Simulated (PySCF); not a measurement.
System: C5H6BrF (SMILES F[C+]1CCC[C]1Br) (charge +1, doublet).

The calculation's input:

```
{"job": {"kind": "epr", "basis": "pcH-1"}, "charge": 1, "multiplicity": 2}
F      1.218144     2.044540     1.061572
C      0.582017     1.044678     0.526373
C      1.182547    -0.284812     0.384983
C      0.100369    -1.136878    -0.281827
C     -1.107264    -0.216469    -0.500718
C     -0.703940     1.103157     0.033210
Br    -1.777014     2.620774     0.038089
H      1.507332    -0.674672     1.359859
H      2.114355    -0.232998    -0.195938
H     -0.167702    -1.991518     0.341298
H      0.454199    -1.551348    -1.227037
H     -1.394865    -0.141838    -1.556464
H     -2.012565    -0.582128    -0.001127
```

Command:

```sh
OMP_NUM_THREADS=1 python probes_run.py task.json out
```

Geometry: GFN2-xTB.

All numbers below come from PySCF, UKS B3LYP, def2-TZVP-core on Br, pcH-1 on C F H, non-relativistic, mean-field spin-orbit, GIAO.

Q: Predict the electron density, electron localisation function and spin density between the atoms.

A: C–F (1.30 Å): ρ at the midpoint is about 2.6 e/Å³; the ELF peaks at about 0.85 between the atoms; a polar covalent bond.
C–C (1.38 Å): the density is about 2.2 e/Å³ at the midpoint; the ELF peaks at about 0.95 between the atoms: a covalent bond.
C–Br (1.86 Å): ρ at the midpoint is about 1.2 e/Å³; the ELF peaks at about 0.90 between the atoms, as expected for localised, covalent bonding.
C–C (1.47 Å): the density is about 1.9 e/Å³ at the midpoint; the ELF peaks at about 0.95 between the atoms (localised, covalent bonding).
The unpaired spin (1 electron) lies mostly on C2 (about 0.3), C6 (about 0.2), Br7 (about 0.2) and F1 (about 0.1), in electrons by Hirshfeld's partition.

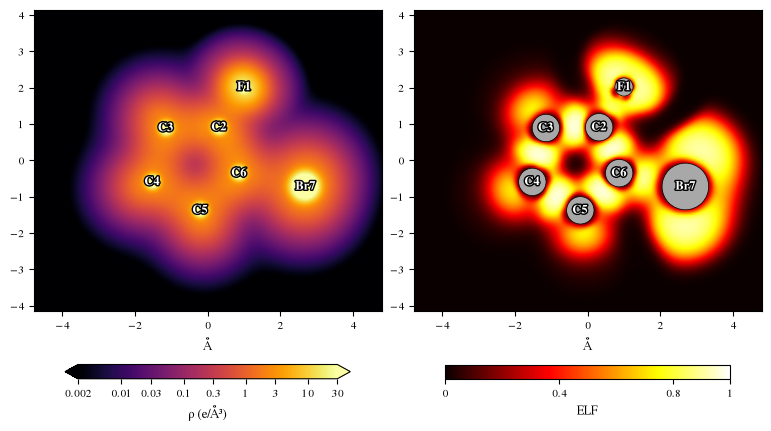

Computed electron density and electron localisation function on the plane of atoms C5, C6 and Br7, in this order. Grey discs cover the atomic cores in the ELF map. 

The PySCF run behind this (13 atoms in its input) took 2.1 min (wall time) on one thread of AMD EPYC 7B13, with a peak memory of 1.3 GiB. The host was shared, so the time is rough.
